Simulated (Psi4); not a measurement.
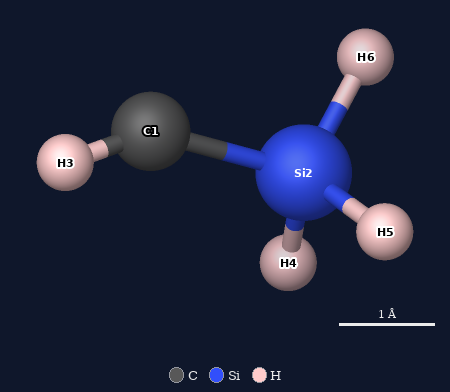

Fig. 1: The input geometry (ball-and-stick view, seen at a tilt; atoms are numbered from 1 in the order of the input). Bond lengths as drawn: C–H 1.07 Å, C–Si 1.81 Å and H–Si 1.46 to 1.47 Å.

# CH₄Si: single-point calculation

System: CH₄Si, SMILES [CH][SiH3].
Method: PBE/cc-pVDZ, RKS (Psi4 1.11).

The run did not end well. The geometry is that of the parent species in another charge or spin state. The geometry comes from this level: GFN2-xTB.

**Input file (calc.py)**
```python
import psi4

psi4.set_memory('1600 MB')
psi4.set_num_threads(1)
psi4.set_output_file('psi4.out', False)

molecule = psi4.geometry("""
0 1
C      0.667310    -0.852170     0.734600
Si    -0.258900     0.404300    -0.178590
H      1.137890    -1.813490     0.730980
H     -1.544120    -0.143200    -0.644620
H      0.511450     0.860970    -1.347520
H     -0.513620     1.543590     0.705170
symmetry c1
""")

psi4.set_options({
    'basis': 'cc-pVDZ',
    'puream': True,
    'scf_type': 'pk',
    'dft_radial_points': 99,
    'dft_spherical_points': 590,
})

E, wfn = psi4.energy("pbe", molecule=molecule, return_wfn=True)
print(f'pbe energy: {E:.10f} Eh')
```

Launch command:
```bash
python calc.py
```

**The program's output**
```
Psi4 1.11 release

   => Loading Basis Set <=

    Name: CC-PVDZ
    Role: ORBITAL
    Keyword: BASIS

         ---------------------------------------------------------
                                   SCF
                              RKS Reference
                        1 Threads,   1525 MiB Core
         ---------------------------------------------------------

  ==> Geometry <==

    Molecular point group: c1
    Full point group: C1

    Geometry (in Angstrom), charge = 0, multiplicity = 1:

       Center              X                  Y                   Z               Mass
    ------------   -----------------  -----------------  -----------------  -----------------
         C            0.659291090724    -0.887081790627     0.660557933379    12.000000000000
         SI          -0.266918909276     0.369388209373    -0.252632066621    27.976926534650
         H            1.129871090724    -1.848401790627     0.656937933379     1.007825032230
         H           -1.552138909276    -0.178111790627    -0.718662066621     1.007825032230
         H            0.503431090724     0.826058209373    -1.421562066621     1.007825032230
         H           -0.521638909276     1.508678209373     0.631127933379     1.007825032230

  Running in c1 symmetry.

  Rotational constants: A =      2.78845  B =      0.43870  C =      0.43560 [cm^-1]
  Rotational constants: A =  83595.52247  B =  13151.77226  C =  13059.02302 [MHz]
  Nuclear repulsion =   49.989461569647325

  Charge       = 0
  Multiplicity = 1
  Electrons    = 24
  Nalpha       = 12
  Nbeta        = 12

  ==> Algorithm <==

  SCF Algorithm Type is PK.
  DIIS enabled.
  MOM disabled.
  Fractional occupation disabled.
  Guess Type is SAD.
  Energy threshold   = 1.00e-06
  Density threshold  = 1.00e-06
  Integral threshold = 1.00e-12

  ==> Primary Basis <==

  Basis Set: CC-PVDZ
    Blend: CC-PVDZ
    Number of shells: 26
    Number of basis functions: 52
    Number of Cartesian functions: 54
    Spherical Harmonics?: true
    Max angular momentum: 2

  ==> DFT Potential <==

   => LibXC <=

    Version 7.1.2

   => Composite Functional: PBE <=

    PBE GGA Exchange-Correlation Functional

    Deriv               =              1
    GGA                 =           TRUE
    Meta                =          FALSE

    Exchange Hybrid     =          FALSE
    MP2 Hybrid          =          FALSE

   => Exchange Functionals <=

    1.0000     XC_GGA_X_PBE

   => Correlation Functionals <=

    1.0000     XC_GGA_C_PBE

   => LibXC Density Thresholds  <==

    XC_GGA_C_PBE:  1.00E-12
    XC_GGA_X_PBE:  1.00E-15

   => Molecular Quadrature <=

    Radial Scheme          =       TREUTLER
    Pruning Scheme         =           NONE
    Nuclear Scheme         =       TREUTLER

    Blocking Scheme        =         OCTREE
    BS radius alpha        =              1
    Pruning alpha          =              1
    Radial Points          =             99
    Spherical Points       =            590
    Total Points           =         334975
    Total Blocks           =           2445
    Max Points             =            256
    Max Functions          =             52
    Weights Tolerance      =       1.00E-15

  ==> Integral Setup <==

  Using in-core PK algorithm.
   Calculation information:
      Number of atoms:                   6
      Number of AO shells:              26
      Number of primitives:             92
      Number of atomic orbitals:        54
      Number of basis functions:        52

      Integral cutoff                 1.00e-12
      Number of threads:                 1

  Performing in-core PK
  Using 1900262 doubles for integral storage.
  We computed 61771 shell quartets total.
  Whereas there are 61776 unique shell quartets.

  ==> DiskJK: Disk-Based J/K Matrices <==

    J tasked:                  Yes
    K tasked:                   No
    wK tasked:                  No
    Memory [MiB]:              660
    Schwarz Cutoff:          1E-12

  Cached 100.0% of DFT collocation blocks in 0.473 [GiB].

  Minimum eigenvalue in the overlap matrix is 8.7254020678E-03.
  Reciprocal condition number of the overlap matrix is 2.1548819514E-03.
    Using symmetric orthogonalization.

  ==> Pre-Iterations <==

  SCF Guess: Superposition of Atomic Densities via on-the-fly atomic UHF (no occupation information).

   -------------------------
    Irrep   Nso     Nmo
   -------------------------
     A         52      52
   -------------------------
    Total      52      52
   -------------------------

  ==> Iterations <==

                        Total Energy        Delta E     RMS |[F,P]|

   @RKS iter SAD:  -329.20703205249140   -3.29207e+02   0.00000e+00
   @RKS iter   1:  -329.45342403014769   -2.46392e-01   8.19907e-03 DIIS/ADIIS
   @RKS iter   2:  -329.31887700143682    1.34547e-01   1.09397e-02 DIIS/ADIIS
   @RKS iter   3:  -329.57156234723499   -2.52685e-01   2.16785e-03 DIIS/ADIIS
   @RKS iter   4:  -329.54277947325988    2.87829e-02   2.86340e-03 DIIS/ADIIS
   @RKS iter   5:  -329.58056671542073   -3.77872e-02   1.20466e-03 DIIS/ADIIS
   @RKS iter   6:  -329.55624204386163    2.43247e-02   1.69886e-03 DIIS/ADIIS
   @RKS iter   7:  -329.58256452337059   -2.63225e-02   6.13894e-04 DIIS/ADIIS
   @RKS iter   8:  -329.56122875923739    2.13358e-02   1.61535e-03 DIIS/ADIIS
   @RKS iter   9:  -329.55834075791654    2.88800e-03   1.47483e-03 DIIS/ADIIS
[... 81 lines of further cycles ...]
   @RKS iter  91:  -329.55747933378018   -4.87884e-05   1.62867e-03 DIIS/ADIIS
   @RKS iter  92:  -329.55760546239037   -1.26129e-04   1.57694e-03 DIIS/ADIIS
   @RKS iter  93:  -329.57738108884445   -1.97756e-02   1.67004e-03 DIIS/ADIIS
   @RKS iter  94:  -329.58203819985209   -4.65711e-03   8.55682e-04 DIIS/ADIIS
   @RKS iter  95:  -329.57944155507386    2.59664e-03   9.33547e-04 DIIS/ADIIS
   @RKS iter  96:  -329.56298049894878    1.64611e-02   1.37507e-03 DIIS/ADIIS
   @RKS iter  97:  -329.55754007175835    5.44043e-03   1.54730e-03 DIIS/ADIIS
   @RKS iter  98:  -329.55843105820469   -8.90986e-04   1.50016e-03 DIIS/ADIIS
   @RKS iter  99:  -329.55691613049737    1.51493e-03   1.61886e-03 DIIS/ADIIS
   @RKS iter 100:  -329.55402951111091    2.88662e-03   1.97421e-03 DIIS/ADIIS

PsiException: Could not converge SCF iterations in 100 iterations.

  Failed to converge.
```

**Standard output**
```
Traceback (most recent call last):
  [frames left out]
psi4.driver.p4util.exceptions.SCFConvergenceError: Could not converge SCF iterations in 100 iterations.
```

**What the run reported**

- outcome: not converged
- hardware: 1 thread of Intel Xeon @ 2.50GHz (Skylake/Cascade Lake), 16 GiB of memory available, shared host
- wall time: 70 s
- peak memory: 0.82 GiB

**What went wrong**

The run did not converge: “psi4.driver.p4util.exceptions.SCFConvergenceError: Could not converge SCF iterations in 100 iterations.” Its last values are not results.
